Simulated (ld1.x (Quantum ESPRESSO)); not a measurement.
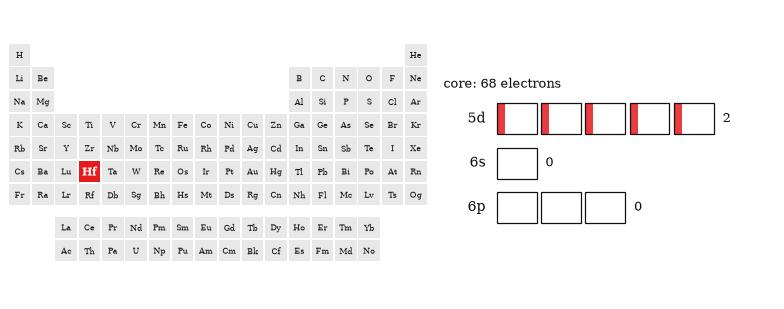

Left, the place of hafnium in the periodic table; right, the valence shells of the reference configuration: a box for each of the 2l + 1 orbitals, shaded by the share of the shell that is filled, with the electron count at the right.

**Pseudopotential generation: Hf (part 1 of 2)**

- system: hafnium (Hf, Z = 72), core [Xe] 4f14, reference valence 5d2 6s0 6p0 (an ion of charge +2), valence charge 4.
- method: ultrasoft potential, PBE, fully relativistic, made with ld1.x (Quantum ESPRESSO) 7.5

**The input**
```
 &input
   title='Hf', zed=72., rel=2, dft='PBE', iswitch=3,
   config='[Xe] 4f14 5d2 6s0 6p0', rel_dist='average',
   nld=5, rlderiv=4.85, eminld=-3.0, emaxld=5.0, deld=0.02
 /
 &inputp
   pseudotype=3, tm=.true., lloc=-1, rcloc=3.45,
   nlcc=.false.,
   file_pseudopw='Hf.UPF', file_wfcaegen='ae.wfc', file_wfcncgen='nc.wfc', file_beta='beta', file_chi='chi', file_wfcusgen='us.wfc'
 /
6
6S  1  0   0.00   0.00  2.60  3.20  0.0
6S  1  0   0.00   3.70  2.60  3.20  0.0
6P  2  1   0.00   0.00  3.20  4.45  0.0
6P  2  1   0.00   2.20  3.20  4.45  0.0
5D  3  2   2.00   0.00  2.80  3.15  0.0
5D  3  2   0.00   0.75  2.80  3.15  0.0
 &test
   configts(1)='5d2 6s0 6p0'
 /
```

**Input of the test run**
```
 &input
   title='Hf', zed=72., rel=2, dft='PBE', iswitch=2,
   config='[Xe] 4f14 5d2 6s0 6p0', rel_dist='average'
 /
 &test
   file_pseudo='Hf.UPF', nconf=8,
   configts(1)='5d2 6s0 6p0',
   configts(2)='5d2 6s2 6p0',
   configts(3)='5d2 6s1 6p0',
   configts(4)='5d1 6s0 6p0',
   configts(5)='5d1 6s2 6p0',
   configts(6)='5d2 6s0 6p2',
   configts(7)='5d1 6s2 6p1',
   configts(8)='5d2 6s1.5 6p0'
 /
```

Launched with:
```bash
ld1.x < Hf.in > Hf.out
```

**Log**
```
     Program LD1 v.7.5
     --------------------------- All-electron run ----------------------------

     Hf
     dirac relativistic calculation

     atomic number is 72.00
     dft =PBE   lsd =0 sic =0 latt =0  beta=0.20 tr2=1.0E-14
     Exchange-correlation= PBE
                           (   1   4   3   4   0   0   0)
     mesh =1271 r(mesh) =  99.31870 a.u. xmin = -7.00 dx = 0.01250
     1 Ry =  13.60569312 eV, c = 137.03599908

     n l j   nl                  e(Ry)          e(Ha)          e(eV)
     Spin orbit split results
     1 0 0.5 1S 1( 2.00)     -4793.3215     -2396.6607    -65216.4611
     2 0 0.5 2S 1( 2.00)      -820.1238      -410.0619    -11158.3533
     2 1 0.5 2P 1( 2.00)      -783.2522      -391.6261    -10656.6896
     2 1 1.5 2P 1( 4.00)      -695.6444      -347.8222     -9464.7245
     3 0 0.5 3S 1( 2.00)      -187.7118       -93.8559     -2553.9490
     3 1 0.5 3P 1( 2.00)      -171.3827       -85.6913     -2331.7798
     3 1 1.5 3P 1( 4.00)      -152.6077       -76.3039     -2076.3335
     4 0 0.5 4S 1( 2.00)       -38.7013       -19.3507      -526.5583
     4 1 0.5 4P 1( 2.00)       -32.0137       -16.0068      -435.5685
     4 1 1.5 4P 1( 4.00)       -27.7178       -13.8589      -377.1197
     3 2 1.5 3D 1( 4.00)      -125.0037       -62.5018     -1700.7617
     3 2 2.5 3D 1( 6.00)      -120.9095       -60.4547     -1645.0574
     5 0 0.5 5S 1( 2.00)        -6.0207        -3.0104       -81.9163
     5 1 0.5 5P 1( 2.00)        -4.1302        -2.0651       -56.1937
     5 1 1.5 5P 1( 4.00)        -3.5580        -1.7790       -48.4084
     4 2 1.5 4D 1( 4.00)       -16.7362        -8.3681      -227.7075
     4 2 2.5 4D 1( 6.00)       -15.9496        -7.9748      -217.0047
     4 3 2.5 4F 1( 6.00)        -2.4121        -1.2060       -32.8181
     4 3 3.5 4F 1( 8.00)        -2.2838        -1.1419       -31.0733
     5 2 1.5 5D 1( 0.80)        -1.2528        -0.6264       -17.0446
     5 2 2.5 5D 1( 1.20)        -1.2103        -0.6052       -16.4674
     6 0 0.5 6S 1( 0.00)        -1.2857        -0.6429       -17.4931
     6 1 0.5 6P 1( 0.00)        -0.9293        -0.4646       -12.6434
     6 1 1.5 6P 1( 0.00)        -0.8652        -0.4326       -11.7714
     Averaged results
     1 0     1S 1( 2.00)     -4793.3215     -2396.6607    -65216.4611
     2 0     2S 1( 2.00)      -820.1238      -410.0619    -11158.3533
     2 1     2P 1( 6.00)      -724.8470      -362.4235     -9862.0462
     3 0     3S 1( 2.00)      -187.7118       -93.8559     -2553.9490
     3 1     3P 1( 6.00)      -158.8660       -79.4330     -2161.4823
     4 0     4S 1( 2.00)       -38.7013       -19.3507      -526.5583
     4 1     4P 1( 6.00)       -29.1498       -14.5749      -396.6026
     3 2     3D 1(10.00)      -122.5472       -61.2736     -1667.3391
     5 0     5S 1( 2.00)        -6.0207        -3.0104       -81.9163
     5 1     5P 1( 6.00)        -3.7487        -1.8743       -51.0035
     4 2     4D 1(10.00)       -16.2642        -8.1321      -221.2859
     4 3     4F 1(14.00)        -2.3388        -1.1694       -31.8210
     5 2     5D 1( 2.00)        -1.2273        -0.6136       -16.6982
     6 0     6S 1( 0.00)        -1.2857        -0.6429       -17.4931
     6 1     6P 1( 0.00)        -0.8865        -0.4433       -12.0621

     final scf error:  3.0E-15 reached in  30 iterations

     Etot =  -30193.752164 Ry,  -15096.876082 Ha, -410806.926173 eV

     Ekin =   33782.179509 Ry,   16891.089754 Ha,  459629.967419 eV
     Encl =  -75126.846956 Ry,  -37563.423478 Ha,-1022152.824981 eV
     Eh   =   11769.621174 Ry,    5884.810587 Ha,  160133.853869 eV
     Exc  =    -618.705891 Ry,    -309.352945 Ha,   -8417.922480 eV

     normalization and overlap integrals

     s(1S/1S) =  1.000000  <r> =   0.0190  <r2> =    0.0005  r(max) =   0.0120
     s(2S/2S) =  1.000000  <r> =   0.0798  <r2> =    0.0076  r(max) =   0.0679
     s(2P/2P) =  1.000000  <r> =   0.0661  <r2> =    0.0054  r(max) =   0.0516
     s(2P/2P) =  1.000000  <r> =   0.0738  <r2> =    0.0066  r(max) =   0.0577
     s(3S/3S) =  1.000000  <r> =   0.2081  <r2> =    0.0497  r(max) =   0.1917
     s(3P/3P) =  1.000000  <r> =   0.1981  <r2> =    0.0457  r(max) =   0.1801
     s(3P/3P) =  1.000000  <r> =   0.2125  <r2> =    0.0524  r(max) =   0.1941
     s(4S/4S) =  1.000000  <r> =   0.4681  <r2> =    0.2477  r(max) =   0.4375
     s(4P/4P) =  1.000000  <r> =   0.4746  <r2> =    0.2567  r(max) =   0.4375
     s(4P/4P) =  1.000000  <r> =   0.5075  <r2> =    0.2932  r(max) =   0.4657
     s(3D/3D) =  1.000000  <r> =   0.1863  <r2> =    0.0408  r(max) =   0.1531
     s(3D/3D) =  1.000000  <r> =   0.1908  <r2> =    0.0426  r(max) =   0.1570
     s(5S/5S) =  1.000000  <r> =   1.1358  <r2> =    1.4518  r(max) =   1.0109
     s(5P/5P) =  1.000000  <r> =   1.2645  <r2> =    1.8155  r(max) =   1.1033
     s(5P/5P) =  1.000000  <r> =   1.3716  <r2> =    2.1371  r(max) =   1.1893
     s(4D/4D) =  1.000000  <r> =   0.5285  <r2> =    0.3244  r(max) =   0.4657
     s(4D/4D) =  1.000000  <r> =   0.5400  <r2> =    0.3385  r(max) =   0.4775
     s(4F/4F) =  1.000000  <r> =   0.6700  <r2> =    0.5801  r(max) =   0.4542
     s(4F/4F) =  1.000000  <r> =   0.6826  <r2> =    0.6044  r(max) =   0.4599
     s(5D/5D) =  1.000000  <r> =   2.0815  <r2> =    5.1143  r(max) =   1.6053
     s(5D/5D) =  1.000000  <r> =   2.1438  <r2> =    5.4227  r(max) =   1.6667
     s(6S/6S) =  1.000000  <r> =   3.0060  <r2> =   10.1200  r(max) =   2.6800
     s(6P/6P) =  1.000000  <r> =   3.5994  <r2> =   14.5250  r(max) =   3.1926
     s(6P/6P) =  1.000000  <r> =   3.8292  <r2> =   16.4115  r(max) =   3.4412

     ------------------------ End of All-electron run ------------------------

     --------------------- Generating US pseudopotential ---------------------

      Generating local potential from pseudized AE potential:
      Matching radius rcloc =   3.4500

      Local pseudo, rcloc= 3.485 Estimated cut-off energy=     5.12 Ry

     Fully relativistic calculation: |psi|^2

     Wfc 6S LC norm =  0.99994314 SC norm =  0.00005667 missing  0.00000019

     Wfc 6P LC norm =  0.99995980 SC norm =  0.00004003 missing  0.00000016

     Wfc 6P LC norm =  0.99996352 SC norm =  0.00003559 missing  0.00000090

     Wfc 5D LC norm =  0.99989140 SC norm =  0.00010859 missing  0.00000001

     Wfc 5D LC norm =  0.99989790 SC norm =  0.00010202 missing  0.00000007

      Wfc   6S  rcut= 2.581  Using Troullier-Martins method
      Wfc-us  6S rcutus= 3.233  Estimated cut-off energy=     4.61 Ry

      Wfc   6S  rcut= 2.581  Using Troullier-Martins method
      Wfc-us  6S rcutus= 3.233  Estimated cut-off energy=     5.83 Ry

      Wfc   6P  rcut= 3.233  Using Troullier-Martins method
      Wfc-us  6P rcutus= 4.474  Estimated cut-off energy=     4.08 Ry

      Wfc   6P  rcut= 3.233  Using Troullier-Martins method
      Wfc-us  6P rcutus= 4.474  Estimated cut-off energy=     4.02 Ry

      Wfc   6P  rcut= 3.233  Using Troullier-Martins method
      Wfc-us  6P rcutus= 4.474  Estimated cut-off energy=     6.04 Ry

      Wfc   6P  rcut= 3.233  Using Troullier-Martins method
      Wfc-us  6P rcutus= 4.474  Estimated cut-off energy=     5.70 Ry

      Wfc   5D  rcut= 2.782  Using Troullier-Martins method
      Wfc-us  5D rcutus= 3.153  Estimated cut-off energy=    11.97 Ry

      Wfc   5D  rcut= 2.782  Using Troullier-Martins method
      Wfc-us  5D rcutus= 3.153  Estimated cut-off energy=    11.93 Ry

      Wfc   5D  rcut= 2.782  Using Troullier-Martins method
      Wfc-us  5D rcutus= 3.153  Estimated cut-off energy=    11.00 Ry

      Wfc   5D  rcut= 2.782  Using Troullier-Martins method
      Wfc-us  5D rcutus= 3.153  Estimated cut-off energy=    10.88 Ry

       Warning: n=3, l=2 expected 0 nodes, found 1
       Setting wfc to zero for this iteration
       (This warning will only be printed once per wavefunction)

       Zero norm: self consistency problem; state:  1 (l=  2, j=1.5)
       Zero norm: self consistency problem; state:  2 (l=  2, j=2.5)

     ------------------- End of pseudopotential generation -------------------

     --------------------------- All-electron run ----------------------------

     Hf
     dirac relativistic calculation

     atomic number is 72.00
     dft =PBE   lsd =0 sic =0 latt =0  beta=0.20 tr2=1.0E-14
     Exchange-correlation= PBE
                           (   1   4   3   4   0   0   0)
     mesh =1271 r(mesh) =  99.31870 a.u. xmin = -7.00 dx = 0.01250
     1 Ry =  13.60569312 eV, c = 137.03599908

     n l j   nl                  e(Ry)          e(Ha)          e(eV)
     Spin orbit split results
     1 0 0.5 1S 1( 2.00)     -4793.3215     -2396.6607    -65216.4611
     2 0 0.5 2S 1( 2.00)      -820.1238      -410.0619    -11158.3533
     2 1 0.5 2P 1( 2.00)      -783.2522      -391.6261    -10656.6896
     2 1 1.5 2P 1( 4.00)      -695.6444      -347.8222     -9464.7245
     3 0 0.5 3S 1( 2.00)      -187.7118       -93.8559     -2553.9490
     3 1 0.5 3P 1( 2.00)      -171.3827       -85.6913     -2331.7798
     3 1 1.5 3P 1( 4.00)      -152.6077       -76.3039     -2076.3335
     4 0 0.5 4S 1( 2.00)       -38.7013       -19.3507      -526.5583
     4 1 0.5 4P 1( 2.00)       -32.0137       -16.0068      -435.5685
     4 1 1.5 4P 1( 4.00)       -27.7178       -13.8589      -377.1197
     3 2 1.5 3D 1( 4.00)      -125.0037       -62.5018     -1700.7617
     3 2 2.5 3D 1( 6.00)      -120.9095       -60.4547     -1645.0574
     5 0 0.5 5S 1( 2.00)        -6.0207        -3.0104       -81.9163
     5 1 0.5 5P 1( 2.00)        -4.1302        -2.0651       -56.1937
     5 1 1.5 5P 1( 4.00)        -3.5580        -1.7790       -48.4084
     4 2 1.5 4D 1( 4.00)       -16.7362        -8.3681      -227.7075
     4 2 2.5 4D 1( 6.00)       -15.9496        -7.9748      -217.0047
     4 3 2.5 4F 1( 6.00)        -2.4121        -1.2060       -32.8181
     4 3 3.5 4F 1( 8.00)        -2.2838        -1.1419       -31.0733
     5 2 1.5 5D 1( 0.80)        -1.2528        -0.6264       -17.0446
     5 2 2.5 5D 1( 1.20)        -1.2103        -0.6052       -16.4674
     6 0 0.5 6S 1( 0.00)        -1.2857        -0.6429       -17.4931
     6 1 0.5 6P 1( 0.00)        -0.9293        -0.4646       -12.6434
     6 1 1.5 6P 1( 0.00)        -0.8652        -0.4326       -11.7714
     Averaged results
     1 0     1S 1( 2.00)     -4793.3215     -2396.6607    -65216.4611
     2 0     2S 1( 2.00)      -820.1238      -410.0619    -11158.3533
     2 1     2P 1( 6.00)      -724.8470      -362.4235     -9862.0462
     3 0     3S 1( 2.00)      -187.7118       -93.8559     -2553.9490
     3 1     3P 1( 6.00)      -158.8660       -79.4330     -2161.4823
     4 0     4S 1( 2.00)       -38.7013       -19.3507      -526.5583
     4 1     4P 1( 6.00)       -29.1498       -14.5749      -396.6026
     3 2     3D 1(10.00)      -122.5472       -61.2736     -1667.3391
     5 0     5S 1( 2.00)        -6.0207        -3.0104       -81.9163
     5 1     5P 1( 6.00)        -3.7487        -1.8743       -51.0035
     4 2     4D 1(10.00)       -16.2642        -8.1321      -221.2859
     4 3     4F 1(14.00)        -2.3388        -1.1694       -31.8210
     5 2     5D 1( 2.00)        -1.2273        -0.6136       -16.6982
     6 0     6S 1( 0.00)        -1.2857        -0.6429       -17.4931
     6 1     6P 1( 0.00)        -0.8865        -0.4433       -12.0621

     final scf error:  3.0E-15 reached in  30 iterations

     Etot =  -30193.752164 Ry,  -15096.876082 Ha, -410806.926173 eV

     Ekin =   33782.179509 Ry,   16891.089754 Ha,  459629.967419 eV
     Encl =  -75126.846956 Ry,  -37563.423478 Ha,-1022152.824981 eV
     Eh   =   11769.621174 Ry,    5884.810587 Ha,  160133.853869 eV
     Exc  =    -618.705891 Ry,    -309.352945 Ha,   -8417.922480 eV

     normalization and overlap integrals

     s(1S/1S) =  1.000000  <r> =   0.0190  <r2> =    0.0005  r(max) =   0.0120
     s(2S/2S) =  1.000000  <r> =   0.0798  <r2> =    0.0076  r(max) =   0.0679
     s(2P/2P) =  1.000000  <r> =   0.0661  <r2> =    0.0054  r(max) =   0.0516
     s(2P/2P) =  1.000000  <r> =   0.0738  <r2> =    0.0066  r(max) =   0.0577
     s(3S/3S) =  1.000000  <r> =   0.2081  <r2> =    0.0497  r(max) =   0.1917
     s(3P/3P) =  1.000000  <r> =   0.1981  <r2> =    0.0457  r(max) =   0.1801
     s(3P/3P) =  1.000000  <r> =   0.2125  <r2> =    0.0524  r(max) =   0.1941
     s(4S/4S) =  1.000000  <r> =   0.4681  <r2> =    0.2477  r(max) =   0.4375
     s(4P/4P) =  1.000000  <r> =   0.4746  <r2> =    0.2567  r(max) =   0.4375
     s(4P/4P) =  1.000000  <r> =   0.5075  <r2> =    0.2932  r(max) =   0.4657
     s(3D/3D) =  1.000000  <r> =   0.1863  <r2> =    0.0408  r(max) =   0.1531
     s(3D/3D) =  1.000000  <r> =   0.1908  <r2> =    0.0426  r(max) =   0.1570
     s(5S/5S) =  1.000000  <r> =   1.1358  <r2> =    1.4518  r(max) =   1.0109
     s(5P/5P) =  1.000000  <r> =   1.2645  <r2> =    1.8155  r(max) =   1.1033
     s(5P/5P) =  1.000000  <r> =   1.3716  <r2> =    2.1371  r(max) =   1.1893
     s(4D/4D) =  1.000000  <r> =   0.5285  <r2> =    0.3244  r(max) =   0.4657
     s(4D/4D) =  1.000000  <r> =   0.5400  <r2> =    0.3385  r(max) =   0.4775
     s(4F/4F) =  1.000000  <r> =   0.6700  <r2> =    0.5801  r(max) =   0.4542
     s(4F/4F) =  1.000000  <r> =   0.6826  <r2> =    0.6044  r(max) =   0.4599
     s(5D/5D) =  1.000000  <r> =   2.0815  <r2> =    5.1143  r(max) =   1.6053
     s(5D/5D) =  1.000000  <r> =   2.1438  <r2> =    5.4227  r(max) =   1.6667
     s(6S/6S) =  1.000000  <r> =   3.0060  <r2> =   10.1200  r(max) =   2.6800
     s(6P/6P) =  1.000000  <r> =   3.5994  <r2> =   14.5250  r(max) =   3.1926
     s(6P/6P) =  1.000000  <r> =   3.8292  <r2> =   16.4115  r(max) =   3.4412

     ------------------------ End of All-electron run ------------------------

     Computing logarithmic derivative in   4.85303
       Zero norm: self consistency problem; state:  1 (l=  2, j=1.5)
       Zero norm: self consistency problem; state:  2 (l=  2, j=2.5)
       Zero norm: self consistency problem; state:  2 (l=  2, j=2.5)
     Computing logarithmic derivative in   4.85303
     Computing the partial wave expansion
     R is outside the sphere for l=    0 j= 0.50
     R is outside the sphere for l=    0 j= 0.50
     R is outside the sphere for l=    1 j= 0.50
     R is outside the sphere for l=    1 j= 0.50
     R is outside the sphere for l=    1 j= 1.50
     R is outside the sphere for l=    1 j= 1.50
     R is outside the sphere for l=    2 j= 1.50
     R is outside the sphere for l=    2 j= 1.50
     R is outside the sphere for l=    2 j= 2.50
     R is outside the sphere for l=    2 j= 2.50

     ---------------------- Testing the pseudopotential ----------------------

     Hf
     dirac relativistic calculation

     atomic number is 72.00   valence charge is  4.00
     dft =PBE   lsd =0 sic =0 latt =0  beta=0.20 tr2=1.0E-14
     mesh =1271 r(mesh) =  99.31870 xmin = -7.00 dx = 0.01250

     n l  j  nl             e AE (Ry)       e PS (Ry)    De AE-PS (Ry)
     3 2 1.5 5D   1( 0.80)       -1.25275       -0.23986       -1.01289  !
     3 2 2.5 5D   1( 1.20)       -1.21033       -0.20952       -1.00080  !
     1 0 0.5 6S   1( 0.00)       -1.28572       -0.41630       -0.86942  !
     2 1 0.5 6P   1( 0.00)       -0.92927       -0.27878       -0.65049  !
     2 1 1.5 6P   1( 0.00)       -0.86519       -0.25956       -0.60563  !

     eps = 9.0E-15  iter = 22

     Etot =  -30193.752164 Ry,  -15096.876082 Ha, -410806.926173 eV
     Etotps =    -1.725490 Ry,      -0.862745 Ha,     -23.476492 eV

     Ekin =       2.230918 Ry,       1.115459 Ha,      30.353179 eV
     Encl =       2.841326 Ry,       1.420663 Ha,      38.658215 eV
     Ehrt =       1.520429 Ry,       0.760214 Ha,      20.686490 eV
     Ecxc =      -0.842598 Ry,      -0.421299 Ha,     -11.464132 eV
     Epseu=      -7.475565 Ry,      -3.737783 Ha,    -101.710244 eV

     ---------------------- End of pseudopotential test ----------------------
```

**Output of the test run (extracts)**
```
     ---------------------- Testing the pseudopotential ----------------------

     Hf
     dirac relativistic calculation

     atomic number is 72.00   valence charge is  4.00
     dft =PBE   lsd =0 sic =0 latt =0  beta=0.20 tr2=1.0E-14
     mesh =1271 r(mesh) =  99.31870 xmin = -7.00 dx = 0.01250

     n l  j  nl             e AE (Ry)       e PS (Ry)    De AE-PS (Ry)
     3 2 1.5 5D   1( 0.80)       -1.25275       -0.23986       -1.01289  !
     3 2 2.5 5D   1( 1.20)       -1.21033       -0.20952       -1.00080  !
     1 0 0.5 6S   1( 0.00)       -1.28572       -0.41630       -0.86942  !
     2 1 0.5 6P   1( 0.00)       -0.92927       -0.27878       -0.65049  !
     2 1 1.5 6P   1( 0.00)       -0.86519       -0.25956       -0.60563  !

     eps = 9.0E-15  iter = 22

     Etot =  -30193.752164 Ry,  -15096.876082 Ha, -410806.926173 eV
     Etotps =    -1.725490 Ry,      -0.862745 Ha,     -23.476492 eV

     Ekin =       2.230918 Ry,       1.115459 Ha,      30.353179 eV
     Encl =       2.841326 Ry,       1.420663 Ha,      38.658215 eV
     Ehrt =       1.520429 Ry,       0.760214 Ha,      20.686490 eV
     Ecxc =      -0.842598 Ry,      -0.421299 Ha,     -11.464132 eV
     Epseu=      -7.475565 Ry,      -3.737783 Ha,    -101.710244 eV

     ---------------------- End of pseudopotential test ----------------------

     ---------------------- Testing the pseudopotential ----------------------

     Hf
     dirac relativistic calculation

     atomic number is 72.00   valence charge is  4.00
     dft =PBE   lsd =0 sic =0 latt =0  beta=0.20 tr2=1.0E-14
     mesh =1271 r(mesh) =  99.31870 xmin = -7.00 dx = 0.01250

     n l  j  nl             e AE (Ry)       e PS (Ry)    De AE-PS (Ry)
     3 2 1.5 5D   1( 0.80)       -0.21804       -0.36848        0.15045  !
     3 2 2.5 5D   1( 1.20)       -0.18508       -0.18508        0.00000
     1 0 0.5 6S   1( 2.00)       -0.37561       -0.03380       -0.34181  !
     2 1 0.5 6P   1( 0.00)       -0.12351       -0.12351        0.00000
     2 1 1.5 6P   1( 0.00)       -0.09523       -0.09523        0.00000

     eps = 4.3E-15  iter = 22

     Etot =  -30195.380863 Ry,  -15097.690431 Ha, -410829.085752 eV
     Etotps =    -0.584496 Ry,      -0.292248 Ha,      -7.952471 eV
     dEtot_ae =      -1.628699 Ry
     dEtot_ps =       1.140994 Ry,   Delta E=      -2.769693 Ry

     Ekin =      -0.584496 Ry,      -0.292248 Ha,      -7.952471 eV
     Encl =       0.000000 Ry,       0.000000 Ha,       0.000000 eV
     Ehrt =       0.000000 Ry,       0.000000 Ha,       0.000000 eV
     Ecxc =       0.000000 Ry,       0.000000 Ha,       0.000000 eV

     ---------------------- End of pseudopotential test ----------------------
```

(Continued in part 2.) Outcome of the run: generated, but the overlap operator is not positive, so unusable; the Bessel test doesn't meet the 5d5/2 level; the pseudo-atom misses its reference levels by up to 13.78 eV (5d); ld1.x warns of wrong node counts.

Cost: the calculation behind this took 12 s of wall time on one thread (processor not recorded).
